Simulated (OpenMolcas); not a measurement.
## Excited-state calculation of C₆HF₅ (part 1 of 3)

The run: excited-state calculation of C₆HF₅ (pentafluorobenzene), multiplicity 3. Method and program: CASPT2/ANO-S-VDZP (OpenMolcas 26.06).

The geometry is that of the parent species in another charge or spin state. The geometry comes from this level: GFN2-xTB.

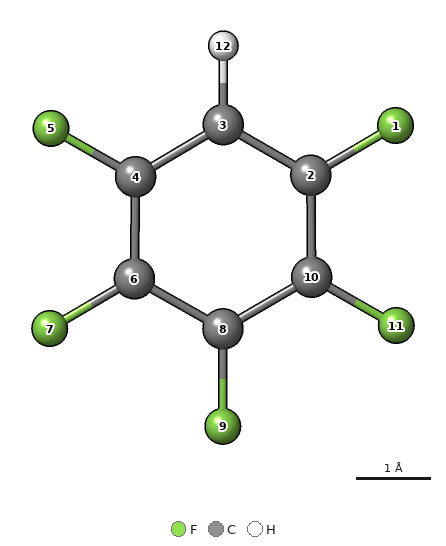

*The structure (ball-and-stick view, seen on its broad side; atoms are numbered from 1 in the order of the input).*

The input
```
>>> EXPORT MOLCAS_PRINT=2
&gateway
coord
12
angstrom
F        2.059940      -1.783320       0.026950
C        1.057760      -0.904300       0.008260
C        1.224890       0.304260      -0.644210
C        0.180750       1.211850      -0.659920
F        0.335450       2.378050      -1.286950
C       -1.028220       0.925660      -0.030830
F       -2.030790       1.803720      -0.048620
C       -1.184490      -0.294350       0.623290
F       -2.335770      -0.579470       1.228070
C       -0.140730      -1.216030       0.645740
F       -0.295270      -2.382050       1.272470
H        2.156480       0.535980      -1.134240
basis=ANO-S-VDZP
group=NoSym
ricd
&seward
&rasscf
fileorb=$CurrDir/step2.RasOrb
spin=3
nactel=2 0 0
inactive=40
ras2=2
orblisting=Nothing
orbappear=Compact
&caspt2
imaginary=0.2
&rassi
nrofjobiphs=1 all
iphnames
JOBMIX
ejob
```

Launch command:
```bash
export MOLCAS_MEM=1860
pymolcas step4.inp > step4.log
```

The program's output
```
--- Start Module: gateway ---

                                              &GATEWAY

                       available to each process: 1.9 GB of memory, 1 thread

++    Symmetry information:
      ---------------------

                    Character Table for C1

                             E
                    a        1  x, y, xy, Rz, z, xz, Ry, yz, Rx, I
--

++    Basis set information:
      ----------------------

      Basis set label: F.ANO-S...3S2P1D.

      Electronic valence basis set:
      ------------------
      Associated Effective Charge   9.000000 au
      Associated Actual Charge      9.000000 au
      Nuclear Model: Point charge

      Shell  nPrim  nBasis  Cartesian Spherical Contaminant
         s      10       3        X
         p       6       2        X
         d       3       1                 X

      Basis set label: C.ANO-S...3S2P1D.

      Electronic valence basis set:
      ------------------
      Associated Effective Charge   6.000000 au
      Associated Actual Charge      6.000000 au
      Nuclear Model: Point charge

      Shell  nPrim  nBasis  Cartesian Spherical Contaminant
         s      10       3        X
         p       6       2        X
         d       3       1                 X

      Basis set label: F.ANO-S...3S2P1D.

      Electronic valence basis set:
      ------------------
      Associated Effective Charge   9.000000 au
      Associated Actual Charge      9.000000 au
      Nuclear Model: Point charge

      Shell  nPrim  nBasis  Cartesian Spherical Contaminant
         s      10       3        X
         p       6       2        X
         d       3       1                 X

      Basis set label: C.ANO-S...3S2P1D.

      Electronic valence basis set:
      ------------------
      Associated Effective Charge   6.000000 au
      Associated Actual Charge      6.000000 au
      Nuclear Model: Point charge

      Shell  nPrim  nBasis  Cartesian Spherical Contaminant
         s      10       3        X
         p       6       2        X
         d       3       1                 X

      Basis set label: F.ANO-S...3S2P1D.

      Electronic valence basis set:
      ------------------
      Associated Effective Charge   9.000000 au
      Associated Actual Charge      9.000000 au
      Nuclear Model: Point charge

      Shell  nPrim  nBasis  Cartesian Spherical Contaminant
         s      10       3        X
         p       6       2        X
         d       3       1                 X

      Basis set label: C.ANO-S...3S2P1D.

      Electronic valence basis set:
      ------------------
      Associated Effective Charge   6.000000 au
      Associated Actual Charge      6.000000 au
      Nuclear Model: Point charge

      Shell  nPrim  nBasis  Cartesian Spherical Contaminant
         s      10       3        X
         p       6       2        X
         d       3       1                 X

      Basis set label: F.ANO-S...3S2P1D.

      Electronic valence basis set:
      ------------------
      Associated Effective Charge   9.000000 au
      Associated Actual Charge      9.000000 au
      Nuclear Model: Point charge

      Shell  nPrim  nBasis  Cartesian Spherical Contaminant
         s      10       3        X
         p       6       2        X
         d       3       1                 X

      Basis set label: C.ANO-S...3S2P1D.

      Electronic valence basis set:
      ------------------
      Associated Effective Charge   6.000000 au
      Associated Actual Charge      6.000000 au
      Nuclear Model: Point charge

      Shell  nPrim  nBasis  Cartesian Spherical Contaminant
         s      10       3        X
         p       6       2        X
         d       3       1                 X

      Basis set label: F.ANO-S...3S2P1D.

      Electronic valence basis set:
      ------------------
      Associated Effective Charge   9.000000 au
      Associated Actual Charge      9.000000 au
      Nuclear Model: Point charge

      Shell  nPrim  nBasis  Cartesian Spherical Contaminant
         s      10       3        X
         p       6       2        X
         d       3       1                 X

      Basis set label: H.ANO-S...2S1P.

      Electronic valence basis set:
      ------------------
      Associated Effective Charge   1.000000 au
      Associated Actual Charge      1.000000 au
      Nuclear Model: Point charge

      Shell  nPrim  nBasis  Cartesian Spherical Contaminant
         s       7       2        X
         p       3       1        X
--

++    Molecular structure info:
      -------------------------

                    ************************************************
                    **** Cartesian Coordinates / bohr, angstrom ****
                    ************************************************

     Center  Label                x              y              z                     x              y              z
        1      F1               3.892722      -3.369986       0.050928              2.059940      -1.783320       0.026950
        2      C2               1.998877      -1.708879       0.015609              1.057760      -0.904300       0.008260
        3      C3               2.314707       0.574968      -1.217380              1.224890       0.304260      -0.644210
        4      C4               0.341568       2.290065      -1.247068              0.180750       1.211850      -0.659920
        5      F5               0.633909       4.493863      -2.431983              0.335450       2.378050      -1.286950
        6      C6              -1.943054       1.749244      -0.058260             -1.028220       0.925660      -0.030830
        7      F7              -3.837637       3.408537      -0.091878             -2.030790       1.803720      -0.048620
        8      C8              -2.238362      -0.556241       1.177847             -1.184490      -0.294350       0.623290
        9      F9              -4.413966      -1.095040       2.320716             -2.335770      -0.579470       1.228070
       10      C10             -0.265941      -2.297964       1.220272             -0.140730      -1.216030       0.645740
       11      F11             -0.557979      -4.501422       2.404620             -0.295270      -2.382050       1.272470
       12      H12              4.075157       1.012855      -2.143403              2.156480       0.535980      -1.134240

                    ***************************************
                    *    InterNuclear Distances / bohr    *
                    ***************************************

               1 F1            2 C2            3 C3            4 C4            5 F5            6 C6
    1 F1       0.000000
    2 C2       2.519360        0.000000
    3 C3       4.434118        2.614569        0.000000
    4 C4       6.806737        4.509166        2.614520        0.000000
    5 F5       8.867065        6.806457        4.433743        2.519169        0.000000
    6 C6       7.763680        5.244320        4.566291        2.631587        4.450644        0.000000
    7 F7      10.282375        7.763014        6.866382        4.477856        5.162242        2.518695
    8 C8       6.839394        4.542418        5.267559        4.542874        6.839910        2.632571
    9 F9       8.906648        6.842139        7.783449        6.841280        8.905336        4.455881
   10 C10      4.450964        2.632040        4.566796        5.244696        7.763865        4.563687
   11 F11      5.160306        4.476961        6.865927        7.763266       10.282436        6.859667
   12 H12      4.904862        4.047235        2.036774        4.046525        4.903354        6.411626

               7 F7            8 C8            9 F9           10 C10          11 F11          12 H12
    7 F7       0.000000
    8 C8       4.459747        0.000000
    9 F9       5.141495        2.515890        0.000000
   10 C10      6.858782        2.631699        4.456917        0.000000
   11 F11      8.919423        4.460169        5.145786        2.518570        0.000000
   12 H12      8.518236        7.304333        9.820223        6.412563        8.518082        0.000000

                    *******************************************
                    *    InterNuclear Distances / angstrom    *
                    *******************************************

               1 F1            2 C2            3 C3            4 C4            5 F5            6 C6
    1 F1       0.000000
    2 C2       1.333188        0.000000
    3 C3       2.346434        1.383570        0.000000
    4 C4       3.601970        2.386148        1.383544        0.000000
    5 F5       4.692249        3.601822        2.346236        1.333087        0.000000
    6 C6       4.108363        2.775175        2.416377        1.392576        2.355179        0.000000
    7 F7       5.441198        4.108010        3.633533        2.369579        2.731741        1.332836
    8 C8       3.619251        2.403744        2.787472        2.403986        3.619524        1.393096
    9 F9       4.713195        3.620704        4.118824        3.620250        4.712501        2.357951
   10 C10      2.355349        1.392815        2.416645        2.775374        4.108461        2.414999
   11 F11      2.730716        2.369106        3.633292        4.108144        5.441231        3.629980
   12 H12      2.595541        2.141705        1.077814        2.141329        2.594743        3.392886

               7 F7            8 C8            9 F9           10 C10          11 F11          12 H12
    7 F7       0.000000
    8 C8       2.359997        0.000000
    9 F9       2.720762        1.331352        0.000000
   10 C10      3.629511        1.392635        2.358499        0.000000
   11 F11      4.719955        2.360220        2.723033        1.332770        0.000000
   12 H12      4.507656        3.865287        5.196638        3.393382        4.507575        0.000000

                    **************************************
                    *    Valence Bond Angles / degree    *
                    **************************************
                          Atom centers                 Phi
                      1 F1       2 C2       3 C3       119.46
                      1 F1       2 C2      10 C10      119.53
                      3 C3       2 C2      10 C10      121.02
                      2 C2       3 C3       4 C4       119.16
                      2 C2       3 C3      12 H12      120.44
                      4 C4       3 C3      12 H12      120.40
                      3 C3       4 C4       5 F5       119.45
                      3 C3       4 C4       6 C6       121.01
                      5 F5       4 C4       6 C6       119.54
                      4 C4       6 C6       7 F7       120.77
                      4 C4       6 C6       8 C8       119.31
                      7 F7       6 C6       8 C8       119.92
                      6 C6       8 C8       9 F9       119.86
                      6 C6       8 C8      10 C10      120.20
                      9 F9       8 C8      10 C10      119.94
                      2 C2      10 C10      8 C8       119.30
                      2 C2      10 C10     11 F11      120.72
                      8 C8      10 C10     11 F11      119.98

           ***************************************************************
           *              Valence Dihedral Angles / degree               *
           ***************************************************************
                    Atom centers                       Phi1     Phi2     Theta
           1 F1       2 C2       3 C3       4 C4        119.46   119.16   179.99
           1 F1       2 C2       3 C3      12 H12       119.46   120.44     0.00
          10 C10      2 C2       3 C3      12 H12       121.02   120.44   179.98
           1 F1       2 C2      10 C10      8 C8        119.53   119.30   180.00
           1 F1       2 C2      10 C10     11 F11       119.53   120.72    -0.02
           3 C3       2 C2      10 C10      8 C8        121.02   119.30     0.02
           3 C3       2 C2      10 C10     11 F11       121.02   120.72   180.00
           4 C4       3 C3       2 C2      10 C10       119.16   121.02    -0.03
           2 C2       3 C3       4 C4       5 F5        119.16   119.45  -180.00
           2 C2       3 C3       4 C4       6 C6        119.16   121.01     0.02
           5 F5       4 C4       3 C3      12 H12       119.45   120.40    -0.01
           6 C6       4 C4       3 C3      12 H12       121.01   120.40  -179.99
           3 C3       4 C4       6 C6       7 F7        121.01   120.77   179.98
           3 C3       4 C4       6 C6       8 C8        121.01   119.31     0.00
           5 F5       4 C4       6 C6       7 F7        119.54   120.77    -0.01
           5 F5       4 C4       6 C6       8 C8        119.54   119.31  -179.98
           4 C4       6 C6       8 C8       9 F9        119.31   119.86  -179.98
           4 C4       6 C6       8 C8      10 C10       119.31   120.20    -0.01
           7 F7       6 C6       8 C8       9 F9        119.92   119.86     0.04
           7 F7       6 C6       8 C8      10 C10       119.92   120.20  -179.99
           6 C6       8 C8      10 C10     11 F11       120.20   119.98  -179.98
           9 F9       8 C8      10 C10     11 F11       119.94   119.98    -0.01
           2 C2      10 C10      8 C8       6 C6        119.30   120.20     0.00
           2 C2      10 C10      8 C8       9 F9        119.30   119.94   179.97
--

            Nuclear Potential Energy            622.73548225 au

--- Stop Module: gateway /rc=_RC_ALL_IS_WELL_ ---

--- Start Module: seward ---

                                              &SEWARD

                       available to each process: 1.9 GB of memory, 1 thread

               SEWARD will generate:
                  Multipole Moment integrals up to order  2
                  Kinetic Energy integrals
                  Nuclear Attraction integrals (point charge)
                  One-Electron Hamiltonian integrals
                  Velocity integrals
                  Orbital angular momentum around ( -0.4451  -0.1106   0.2341 )
                  Velocity quadrupole around ( -0.4451  -0.1106   0.2341 )
                  RI decomposed two-electron repulsion integrals stored Cholesky style
                   - acCD auxiliary basis
                   - CD Threshold:   1.00E-04

                   Integrals are discarded if absolute value <: 1.00E-14
                   Integral cutoff threshold is set to       <: 1.00E-16

            Nuclear Potential Energy            622.73548225 au

      Basis set specifications :
      Symmetry species         a
      Basis functions          159

--- Stop Module: seward /rc=_RC_ALL_IS_WELL_ ---
--- Module seward spent 6 seconds ---

--- Start Module: rasscf ---

                                              &RASSCF

                       available to each process: 1.9 GB of memory, 1 thread

      Header of the ONEINT file:
      --------------------------

      OrdInt status: non-squared

      Cartesian coordinates in angstrom:
      -----------------------------------------------------
      No.  Label        X            Y            Z
      -----------------------------------------------------
       1   F1         2.05994000  -1.78332000   0.02695000
       2   C2         1.05776000  -0.90430000   0.00826000
       3   C3         1.22489000   0.30426000  -0.64421000
       4   C4         0.18075000   1.21185000  -0.65992000
       5   F5         0.33545000   2.37805000  -1.28695000
       6   C6        -1.02822000   0.92566000  -0.03083000
       7   F7        -2.03079000   1.80372000  -0.04862000
       8   C8        -1.18449000  -0.29435000   0.62329000
       9   F9        -2.33577000  -0.57947000   1.22807000
      10   C10       -0.14073000  -1.21603000   0.64574000
      11   F11       -0.29527000  -2.38205000   1.27247000
      12   H12        2.15648000   0.53598000  -1.13424000
      -----------------------------------------------------
      Nuclear repulsion energy =  622.73548225

++    Wave function specifications:
      -----------------------------

      Number of closed shell electrons          80
      Number of electrons in active shells       2
      Max number of holes in RAS1 space          0
      Max nr of electrons in RAS3 space          0
      Number of inactive orbitals               40
      Number of active orbitals                  2
      Number of secondary orbitals             117
      Spin quantum number                      1.0
      State symmetry                             1
--

++    Orbital specifications:
      -----------------------

      Symmetry species                           1
                                                 a
      Frozen orbitals                            0
      Inactive orbitals                         40
      Active orbitals                            2
      RAS1 orbitals                              0
      RAS2 orbitals                              2
      RAS3 orbitals                              0
      Secondary orbitals                       117
      Deleted orbitals                           0
      Number of basis functions                159
--

++    CI expansion specifications:
      ----------------------------

      Number of CSFs                             1
      Number of determinants                     1
      Number of root(s) required                 1
      Root chosen for geometry opt.              1
      CI root used                               1

      highest root included in the CI            1
      max. size of the explicit Hamiltonian      1
--

++    Optimization specifications:
      ----------------------------

      RASSCF algorithm: LK RI/DF
      Maximum number of macro iterations       200
      Maximum number of SX iterations          100
      Threshold for RASSCF energy            1.000E-08
      Threshold for max MO rotation          1.000E-01
      Threshold for max BLB element          1.000E-04
      Level shift parameter                  5.000E-01
      Make Quasi-Newton update
--

      The MO-coefficients are taken from the file:
      step2.RasOrb
      Title: RASSCF average (pseudo-natural) orbitals

      Total molecular charge    0.00
```

Timing: the OpenMolcas run behind this (12 atoms in its input) took 57 s on one thread of Arm Neoverse V1. The host was shared with other jobs, which can slow a run.
